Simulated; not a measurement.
Molecular dynamics of C₃H₅BrFN (part 1 of 3)

The run: molecular dynamics of C₃H₅BrFN. Method and program: RHF/def2-SVP.

It belongs to a series of runs on one base structure; here: dynamics from the highest image of the converged band. Figures and captions count atoms from 1; the log counts them from 0 in places.

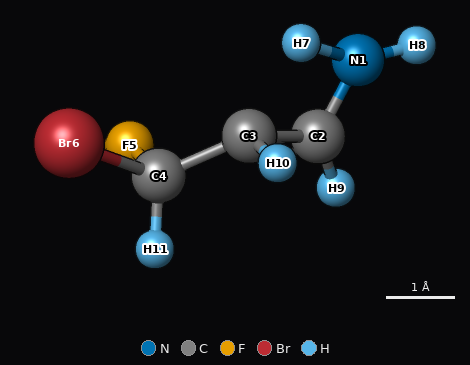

*The input geometry (ball-and-stick view, seen at a tilt; atoms are numbered from 1 in the order of the input).*

Bond lengths as drawn: Br–C 1.96 Å, C–C 1.47 to 1.49 Å, C–F 1.35 Å, C–H 1.09 Å, C–N 1.27 Å and H–N 1.01 to 1.24 Å.

**Results in brief**

```tsv
quantity	value
outcome	finished
mean temperature over the second half	1414 K
trajectory	200 steps, 100 fs
ensemble	nve
temperature in the input	100.0 K
time step	0.5 fs
potential energy (last step)	−77340.6518 eV
mean-field energy (last step)	−77340.6518 eV
largest force (length of the vector) (last step)	5.316 eV/Å
hardware	2 threads of Intel Xeon (Granite Rapids), 16 GiB of memory available, shared host
wall time	5.6 min (CPU time 11 min)
peak memory	0.34 GiB
```

So short a trajectory is not equilibrated.

**Input**
```yaml
crystal:
  periodic: [false, false, false]
  atoms:
    - { symbol: "N", position_ang: [-1.753328, 0.570137, -0.686025] }
    - { symbol: C, position_ang: [-0.513908, 0.382437, -0.913369] }
    - { symbol: C, position_ang: [0.121164, 0.287621, 0.409199] }
    - { symbol: C, position_ang: [1.188567, -0.741645, 0.58439] }
    - { symbol: F, position_ang: [0.784028, -1.917125, 0.059291] }
    - { symbol: Br, position_ang: [1.602081, -1.00492, 2.479745] }
    - { symbol: H, position_ang: [-1.442479, 0.4217, 0.503702] }
    - { symbol: H, position_ang: [-2.417647, 0.861639, -1.385535] }
    - { symbol: H, position_ang: [-0.096236, 0.323344, -1.918322] }
    - { symbol: H, position_ang: [0.437015, 1.275954, 0.74592] }
    - { symbol: H, position_ang: [2.156145, -0.516243, 0.141605] }
basis:
  gaussian: { orbitals: def2-SVP }
hamiltonian:
  xc: hf
md:
  timestep: 0.5
  n_steps: 200
  ensemble: nve
  temperature: 100.0
  initial_velocities: maxwell_boltzmann
  seed: 3722
```

Run as:
```bash
dft run input.yaml --threads 2 --pin off --max-ram 3072MiB --backend cpu --events-out ev --progress --plain --runs-dir out
```

**Log**
```
Engine: dft, x86_64-unknown-linux-gnu
Functional definition: HF
  exchange = exact_x
  correlation = 0
1407 factors; integrals over basis functions are off by at most 3.4e-4 eV
mean field evaluation 1: about -77335.3619 eV, gradient 3.5e1 eV
mean field evaluation 2: about -77335.5279 eV, gradient 3.5e1 eV
mean field evaluation 4: about -77338.5542 eV, gradient 4.1e0 eV
mean field evaluation 8: about -77338.6150 eV, gradient 6.8e-4 eV
mean field -77338.61499612 eV, -2842.1416791115 hartree, gradient 1.7e-5 eV, S^2 0.000000; 0 other end points of the search recorded, 0 dependent functions left out
the calculation of the forces begins
reference -77338.61499612 eV, -2842.1416791115 hartree; 37, 37 occupied and 90, 90 virtual orbitals, 1407 factors
md step     0: t =     0.00 fs  T =   100.0 K  F+E_penalty+E_count = -77338.61499612 eV  E_kin = 0.116334 eV  conserved = -77338.49866212 eV  (39 SCF iters)
these checks for a lower state are left out or cut short: starts, cluster_reference, orbital_swaps, neighbouring_geometries, increment
1407 factors; integrals over basis functions are off by at most 3.3e-4 eV
mean field evaluation 16: about -77338.6132 eV, gradient 1.1e-5 eV
mean field -77338.61316102 eV, -2842.1416116726 hartree, gradient 1.3e-5 eV, S^2 0.000000; 0 other end points of the search recorded, 0 dependent functions left out
the calculation of the forces begins
reference -77338.61316102 eV, -2842.1416116726 hartree; 37, 37 occupied and 90, 90 virtual orbitals, 1407 factors
md step     1: t =     0.50 fs  T =    98.5 K  F+E_penalty+E_count = -77338.61316102 eV  E_kin = 0.114543 eV  conserved = -77338.49861791 eV  (33 SCF iters)
[... from here on the SCF iterations and repeated set-up lines of each step are left out, up to the last step ...]
md step     2: t =     1.00 fs  T =    94.7 K  F+E_penalty+E_count = -77338.60866075 eV  E_kin = 0.110157 eV  conserved = -77338.49850358 eV  (32 SCF iters)
md step     3: t =     1.50 fs  T =    90.2 K  F+E_penalty+E_count = -77338.60328293 eV  E_kin = 0.104932 eV  conserved = -77338.49835132 eV  (32 SCF iters)
md step     4: t =     2.00 fs  T =    87.0 K  F+E_penalty+E_count = -77338.59942288 eV  E_kin = 0.101228 eV  conserved = -77338.49819537 eV  (32 SCF iters)
md step     5: t =     2.50 fs  T =    87.2 K  F+E_penalty+E_count = -77338.59955304 eV  E_kin = 0.101497 eV  conserved = -77338.49805618 eV  (32 SCF iters)
md step     6: t =     3.00 fs  T =    92.8 K  F+E_penalty+E_count = -77338.60590199 eV  E_kin = 0.107971 eV  conserved = -77338.49793073 eV  (32 SCF iters)
md step     7: t =     3.50 fs  T =   105.5 K  F+E_penalty+E_count = -77338.62050724 eV  E_kin = 0.122719 eV  conserved = -77338.49778840 eV  (32 SCF iters)
md step     8: t =     4.00 fs  T =   127.3 K  F+E_penalty+E_count = -77338.64570738 eV  E_kin = 0.148133 eV  conserved = -77338.49757446 eV  (40 SCF iters)
md step     9: t =     4.50 fs  T =   161.4 K  F+E_penalty+E_count = -77338.68502648 eV  E_kin = 0.187806 eV  conserved = -77338.49722018 eV  (40 SCF iters)
md step    10: t =     5.00 fs  T =   212.9 K  F+E_penalty+E_count = -77338.74429472 eV  E_kin = 0.247631 eV  conserved = -77338.49666377 eV  (39 SCF iters)
md step    11: t =     5.50 fs  T =   289.5 K  F+E_penalty+E_count = -77338.83269259 eV  E_kin = 0.336805 eV  conserved = -77338.49588787 eV  (38 SCF iters)
md step    12: t =     6.00 fs  T =   402.4 K  F+E_penalty+E_count = -77338.96314992 eV  E_kin = 0.468167 eV  conserved = -77338.49498340 eV  (39 SCF iters)
md step    13: t =     6.50 fs  T =   564.7 K  F+E_penalty+E_count = -77339.15115926 eV  E_kin = 0.656923 eV  conserved = -77338.49423639 eV  (39 SCF iters)
md step    14: t =     7.00 fs  T =   787.9 K  F+E_penalty+E_count = -77339.41076864 eV  E_kin = 0.916584 eV  conserved = -77338.49418511 eV  (38 SCF iters)
md step    15: t =     7.50 fs  T =  1075.7 K  F+E_penalty+E_count = -77339.74691509 eV  E_kin = 1.251366 eV  conserved = -77338.49554918 eV  (37 SCF iters)
md step    16: t =     8.00 fs  T =  1415.1 K  F+E_penalty+E_count = -77340.14510480 eV  E_kin = 1.646193 eV  conserved = -77338.49891148 eV  (37 SCF iters)
md step    17: t =     8.50 fs  T =  1769.8 K  F+E_penalty+E_count = -77340.56302107 eV  E_kin = 2.058917 eV  conserved = -77338.50410404 eV  (38 SCF iters)
md step    18: t =     9.00 fs  T =  2083.3 K  F+E_penalty+E_count = -77340.93300588 eV  E_kin = 2.423610 eV  conserved = -77338.50939633 eV  (37 SCF iters)
md step    19: t =     9.50 fs  T =  2299.7 K  F+E_penalty+E_count = -77341.18658212 eV  E_kin = 2.675305 eV  conserved = -77338.51127719 eV  (37 SCF iters)
md step    20: t =    10.00 fs  T =  2401.9 K  F+E_penalty+E_count = -77341.30136034 eV  E_kin = 2.794180 eV  conserved = -77338.50718012 eV  (37 SCF iters)
md step    21: t =    10.50 fs  T =  2432.3 K  F+E_penalty+E_count = -77341.33066300 eV  E_kin = 2.829606 eV  conserved = -77338.50105662 eV  (39 SCF iters)
md step    22: t =    11.00 fs  T =  2449.3 K  F+E_penalty+E_count = -77341.35035346 eV  E_kin = 2.849342 eV  conserved = -77338.50101192 eV  (35 SCF iters)
md step    23: t =    11.50 fs  T =  2453.8 K  F+E_penalty+E_count = -77341.36127599 eV  E_kin = 2.854588 eV  conserved = -77338.50668804 eV  (36 SCF iters)
md step    24: t =    12.00 fs  T =  2391.8 K  F+E_penalty+E_count = -77341.29285892 eV  E_kin = 2.782524 eV  conserved = -77338.51033453 eV  (36 SCF iters)
md step    25: t =    12.50 fs  T =  2224.7 K  F+E_penalty+E_count = -77341.09695744 eV  E_kin = 2.588037 eV  conserved = -77338.50892039 eV  (36 SCF iters)
md step    26: t =    13.00 fs  T =  1965.1 K  F+E_penalty+E_count = -77340.79101272 eV  E_kin = 2.286123 eV  conserved = -77338.50488982 eV  (36 SCF iters)
md step    27: t =    13.50 fs  T =  1658.4 K  F+E_penalty+E_count = -77340.43022733 eV  E_kin = 1.929296 eV  conserved = -77338.50093142 eV  (37 SCF iters)
md step    28: t =    14.00 fs  T =  1352.2 K  F+E_penalty+E_count = -77340.07114715 eV  E_kin = 1.573041 eV  conserved = -77338.49810609 eV  (36 SCF iters)
md step    29: t =    14.50 fs  T =  1082.2 K  F+E_penalty+E_count = -77339.75540021 eV  E_kin = 1.258984 eV  conserved = -77338.49641613 eV  (37 SCF iters)
md step    30: t =    15.00 fs  T =   870.8 K  F+E_penalty+E_count = -77339.50857247 eV  E_kin = 1.013047 eV  conserved = -77338.49552536 eV  (38 SCF iters)
md step    31: t =    15.50 fs  T =   730.2 K  F+E_penalty+E_count = -77339.34453976 eV  E_kin = 0.849441 eV  conserved = -77338.49509915 eV  (37 SCF iters)
md step    32: t =    16.00 fs  T =   666.4 K  F+E_penalty+E_count = -77339.27013524 eV  E_kin = 0.775223 eV  conserved = -77338.49491202 eV  (37 SCF iters)
md step    33: t =    16.50 fs  T =   682.1 K  F+E_penalty+E_count = -77339.28837055 eV  E_kin = 0.793498 eV  conserved = -77338.49487232 eV  (38 SCF iters)
md step    34: t =    17.00 fs  T =   777.7 K  F+E_penalty+E_count = -77339.39973090 eV  E_kin = 0.904699 eV  conserved = -77338.49503180 eV  (38 SCF iters)
md step    35: t =    17.50 fs  T =   950.5 K  F+E_penalty+E_count = -77339.60139144 eV  E_kin = 1.105796 eV  conserved = -77338.49559524 eV  (38 SCF iters)
md step    36: t =    18.00 fs  T =  1192.5 K  F+E_penalty+E_count = -77339.88425248 eV  E_kin = 1.387327 eV  conserved = -77338.49692587 eV  (35 SCF iters)
md step    37: t =    18.50 fs  T =  1485.6 K  F+E_penalty+E_count = -77340.22781259 eV  E_kin = 1.728301 eV  conserved = -77338.49951197 eV  (36 SCF iters)
md step    38: t =    19.00 fs  T =  1796.5 K  F+E_penalty+E_count = -77340.59365111 eV  E_kin = 2.089897 eV  conserved = -77338.50375396 eV  (37 SCF iters)
md step    39: t =    19.50 fs  T =  2073.2 K  F+E_penalty+E_count = -77340.92114447 eV  E_kin = 2.411886 eV  conserved = -77338.50925827 eV  (37 SCF iters)
md step    40: t =    20.00 fs  T =  2254.3 K  F+E_penalty+E_count = -77341.13599502 eV  E_kin = 2.622524 eV  conserved = -77338.51347095 eV  (36 SCF iters)
md step    41: t =    20.50 fs  T =  2301.7 K  F+E_penalty+E_count = -77341.18907687 eV  E_kin = 2.677692 eV  conserved = -77338.51138449 eV  (36 SCF iters)
md step    42: t =    21.00 fs  T =  2252.6 K  F+E_penalty+E_count = -77341.12188392 eV  E_kin = 2.620517 eV  conserved = -77338.50136672 eV  (36 SCF iters)
md step    43: t =    21.50 fs  T =  2218.7 K  F+E_penalty+E_count = -77341.07489387 eV  E_kin = 2.581075 eV  conserved = -77338.49381928 eV  (38 SCF iters)
md step    44: t =    22.00 fs  T =  2275.2 K  F+E_penalty+E_count = -77341.14641748 eV  E_kin = 2.646884 eV  conserved = -77338.49953380 eV  (36 SCF iters)
md step    45: t =    22.50 fs  T =  2364.6 K  F+E_penalty+E_count = -77341.26113671 eV  E_kin = 2.750798 eV  conserved = -77338.51033864 eV  (36 SCF iters)
md step    46: t =    23.00 fs  T =  2368.5 K  F+E_penalty+E_count = -77341.26949012 eV  E_kin = 2.755381 eV  conserved = -77338.51410933 eV  (37 SCF iters)
md step    47: t =    23.50 fs  T =  2231.9 K  F+E_penalty+E_count = -77341.10723332 eV  E_kin = 2.596447 eV  conserved = -77338.51078629 eV  (36 SCF iters)
md step    48: t =    24.00 fs  T =  1980.7 K  F+E_penalty+E_count = -77340.80971650 eV  E_kin = 2.304276 eV  conserved = -77338.50544075 eV  (37 SCF iters)
md step    49: t =    24.50 fs  T =  1673.2 K  F+E_penalty+E_count = -77340.44758313 eV  E_kin = 1.946494 eV  conserved = -77338.50108903 eV  (37 SCF iters)
md step    50: t =    25.00 fs  T =  1361.4 K  F+E_penalty+E_count = -77340.08210179 eV  E_kin = 1.583760 eV  conserved = -77338.49834169 eV  (38 SCF iters)
md step    51: t =    25.50 fs  T =  1080.2 K  F+E_penalty+E_count = -77339.75345272 eV  E_kin = 1.256618 eV  conserved = -77338.49683500 eV  (38 SCF iters)
md step    52: t =    26.00 fs  T =   849.5 K  F+E_penalty+E_count = -77339.48435408 eV  E_kin = 0.988280 eV  conserved = -77338.49607365 eV  (39 SCF iters)
md step    53: t =    26.50 fs  T =   679.9 K  F+E_penalty+E_count = -77339.28662335 eV  E_kin = 0.790924 eV  conserved = -77338.49569930 eV  (39 SCF iters)
md step    54: t =    27.00 fs  T =   576.5 K  F+E_penalty+E_count = -77339.16620900 eV  E_kin = 0.670689 eV  conserved = -77338.49552007 eV  (39 SCF iters)
md step    55: t =    27.50 fs  T =   541.9 K  F+E_penalty+E_count = -77339.12593224 eV  E_kin = 0.630452 eV  conserved = -77338.49548061 eV  (39 SCF iters)
md step    56: t =    28.00 fs  T =   576.5 K  F+E_penalty+E_count = -77339.16628036 eV  E_kin = 0.670654 eV  conserved = -77338.49562627 eV  (39 SCF iters)
md step    57: t =    28.50 fs  T =   677.9 K  F+E_penalty+E_count = -77339.28472656 eV  E_kin = 0.788636 eV  conserved = -77338.49609053 eV  (39 SCF iters)
md step    58: t =    29.00 fs  T =   839.6 K  F+E_penalty+E_count = -77339.47379254 eV  E_kin = 0.976682 eV  conserved = -77338.49711013 eV  (39 SCF iters)
md step    59: t =    29.50 fs  T =  1047.6 K  F+E_penalty+E_count = -77339.71773972 eV  E_kin = 1.218698 eV  conserved = -77338.49904192 eV  (39 SCF iters)
md step    60: t =    30.00 fs  T =  1277.0 K  F+E_penalty+E_count = -77339.98785954 eV  E_kin = 1.485579 eV  conserved = -77338.50228035 eV  (38 SCF iters)
md step    61: t =    30.50 fs  T =  1488.2 K  F+E_penalty+E_count = -77340.23807806 eV  E_kin = 1.731293 eV  conserved = -77338.50678549 eV  (38 SCF iters)
md step    62: t =    31.00 fs  T =  1631.1 K  F+E_penalty+E_count = -77340.40834335 eV  E_kin = 1.897478 eV  conserved = -77338.51086560 eV  (38 SCF iters)
md step    63: t =    31.50 fs  T =  1669.6 K  F+E_penalty+E_count = -77340.45241827 eV  E_kin = 1.942363 eV  conserved = -77338.51005493 eV  (38 SCF iters)
md step    64: t =    32.00 fs  T =  1631.8 K  F+E_penalty+E_count = -77340.39914547 eV  E_kin = 1.898364 eV  conserved = -77338.50078108 eV  (42 SCF iters)
md step    65: t =    32.50 fs  T =  1629.9 K  F+E_penalty+E_count = -77340.38703097 eV  E_kin = 1.896177 eV  conserved = -77338.49085427 eV  (38 SCF iters)
md step    66: t =    33.00 fs  T =  1764.5 K  F+E_penalty+E_count = -77340.54773170 eV  E_kin = 2.052684 eV  conserved = -77338.49504754 eV  (38 SCF iters)
md step    67: t =    33.50 fs  T =  1988.8 K  F+E_penalty+E_count = -77340.82297422 eV  E_kin = 2.313698 eV  conserved = -77338.50927669 eV  (37 SCF iters)
md step    68: t =    34.00 fs  T =  2149.0 K  F+E_penalty+E_count = -77341.01731961 eV  E_kin = 2.500068 eV  conserved = -77338.51725114 eV  (37 SCF iters)
md step    69: t =    34.50 fs  T =  2141.9 K  F+E_penalty+E_count = -77341.00719971 eV  E_kin = 2.491811 eV  conserved = -77338.51538872 eV  (37 SCF iters)
md step    70: t =    35.00 fs  T =  1972.0 K  F+E_penalty+E_count = -77340.80353409 eV  E_kin = 2.294098 eV  conserved = -77338.50943640 eV  (37 SCF iters)
md step    71: t =    35.50 fs  T =  1701.0 K  F+E_penalty+E_count = -77340.48273519 eV  E_kin = 1.978889 eV  conserved = -77338.50384610 eV  (41 SCF iters)
md step    72: t =    36.00 fs  T =  1395.0 K  F+E_penalty+E_count = -77340.12281969 eV  E_kin = 1.622901 eV  conserved = -77338.49991844 eV  (41 SCF iters)
md step    73: t =    36.50 fs  T =  1103.3 K  F+E_penalty+E_count = -77339.78101412 eV  E_kin = 1.283533 eV  conserved = -77338.49748081 eV  (41 SCF iters)
md step    74: t =    37.00 fs  T =   857.7 K  F+E_penalty+E_count = -77339.49390510 eV  E_kin = 0.997832 eV  conserved = -77338.49607322 eV  (41 SCF iters)
md step    75: t =    37.50 fs  T =   677.2 K  F+E_penalty+E_count = -77339.28313222 eV  E_kin = 0.787798 eV  conserved = -77338.49533415 eV  (40 SCF iters)
md step    76: t =    38.00 fs  T =   571.9 K  F+E_penalty+E_count = -77339.16032077 eV  E_kin = 0.665285 eV  conserved = -77338.49503556 eV  (42 SCF iters)
md step    77: t =    38.50 fs  T =   546.1 K  F+E_penalty+E_count = -77339.13030952 eV  E_kin = 0.635266 eV  conserved = -77338.49504391 eV  (41 SCF iters)
md step    78: t =    39.00 fs  T =   599.8 K  F+E_penalty+E_count = -77339.19307273 eV  E_kin = 0.697766 eV  conserved = -77338.49530711 eV  (40 SCF iters)
md step    79: t =    39.50 fs  T =   729.4 K  F+E_penalty+E_count = -77339.34447567 eV  E_kin = 0.848586 eV  conserved = -77338.49588996 eV  (40 SCF iters)
md step    80: t =    40.00 fs  T =   926.9 K  F+E_penalty+E_count = -77339.57533843 eV  E_kin = 1.078283 eV  conserved = -77338.49705540 eV  (40 SCF iters)
md step    81: t =    40.50 fs  T =  1176.2 K  F+E_penalty+E_count = -77339.86770520 eV  E_kin = 1.368340 eV  conserved = -77338.49936546 eV  (39 SCF iters)
md step    82: t =    41.00 fs  T =  1447.1 K  F+E_penalty+E_count = -77340.18715864 eV  E_kin = 1.683471 eV  conserved = -77338.50368725 eV  (39 SCF iters)
md step    83: t =    41.50 fs  T =  1685.9 K  F+E_penalty+E_count = -77340.47197682 eV  E_kin = 1.961298 eV  conserved = -77338.51067866 eV  (39 SCF iters)
md step    84: t =    42.00 fs  T =  1813.6 K  F+E_penalty+E_count = -77340.62858862 eV  E_kin = 2.109879 eV  conserved = -77338.51870958 eV  (39 SCF iters)
md step    85: t =    42.50 fs  T =  1757.6 K  F+E_penalty+E_count = -77340.56476454 eV  E_kin = 2.044738 eV  conserved = -77338.52002704 eV  (36 SCF iters)
md step    86: t =    43.00 fs  T =  1548.4 K  F+E_penalty+E_count = -77340.30496088 eV  E_kin = 1.801262 eV  conserved = -77338.50369917 eV  (39 SCF iters)
md step    87: t =    43.50 fs  T =  1403.8 K  F+E_penalty+E_count = -77340.11379449 eV  E_kin = 1.633110 eV  conserved = -77338.48068474 eV  (35 SCF iters)
md step    88: t =    44.00 fs  T =  1563.9 K  F+E_penalty+E_count = -77340.30576349 eV  E_kin = 1.819371 eV  conserved = -77338.48639246 eV  (35 SCF iters)
md step    89: t =    44.50 fs  T =  1966.9 K  F+E_penalty+E_count = -77340.80184870 eV  E_kin = 2.288194 eV  conserved = -77338.51365485 eV  (37 SCF iters)
md step    90: t =    45.00 fs  T =  2315.1 K  F+E_penalty+E_count = -77341.21993456 eV  E_kin = 2.693286 eV  conserved = -77338.52664861 eV  (37 SCF iters)
md step    91: t =    45.50 fs  T =  2420.0 K  F+E_penalty+E_count = -77341.33727538 eV  E_kin = 2.815281 eV  conserved = -77338.52199459 eV  (37 SCF iters)
md step    92: t =    46.00 fs  T =  2293.8 K  F+E_penalty+E_count = -77341.18085431 eV  E_kin = 2.668470 eV  conserved = -77338.51238415 eV  (36 SCF iters)
md step    93: t =    46.50 fs  T =  2032.9 K  F+E_penalty+E_count = -77340.86965481 eV  E_kin = 2.364977 eV  conserved = -77338.50467830 eV  (37 SCF iters)
md step    94: t =    47.00 fs  T =  1727.1 K  F+E_penalty+E_count = -77340.50916193 eV  E_kin = 2.009218 eV  conserved = -77338.49994384 eV  (37 SCF iters)
md step    95: t =    47.50 fs  T =  1435.3 K  F+E_penalty+E_count = -77340.16719541 eV  E_kin = 1.669760 eV  conserved = -77338.49743560 eV  (37 SCF iters)
md step    96: t =    48.00 fs  T =  1190.0 K  F+E_penalty+E_count = -77339.88064545 eV  E_kin = 1.384333 eV  conserved = -77338.49631223 eV  (37 SCF iters)
md step    97: t =    48.50 fs  T =  1006.1 K  F+E_penalty+E_count = -77339.66635909 eV  E_kin = 1.170390 eV  conserved = -77338.49596918 eV  (38 SCF iters)
md step    98: t =    49.00 fs  T =   888.5 K  F+E_penalty+E_count = -77339.52963535 eV  E_kin = 1.033631 eV  conserved = -77338.49600483 eV  (38 SCF iters)
md step    99: t =    49.50 fs  T =   837.2 K  F+E_penalty+E_count = -77339.47007416 eV  E_kin = 0.973904 eV  conserved = -77338.49617005 eV  (38 SCF iters)
md step   100: t =    50.00 fs  T =   850.1 K  F+E_penalty+E_count = -77339.48528762 eV  E_kin = 0.988946 eV  conserved = -77338.49634133 eV  (38 SCF iters)
md step   101: t =    50.50 fs  T =   925.1 K  F+E_penalty+E_count = -77339.57276757 eV  E_kin = 1.076260 eV  conserved = -77338.49650807 eV  (38 SCF iters)
md step   102: t =    51.00 fs  T =  1060.1 K  F+E_penalty+E_count = -77339.73006231 eV  E_kin = 1.233292 eV  conserved = -77338.49677016 eV  (38 SCF iters)
md step   103: t =    51.50 fs  T =  1251.5 K  F+E_penalty+E_count = -77339.95328621 eV  E_kin = 1.455922 eV  conserved = -77338.49736440 eV  (38 SCF iters)
```
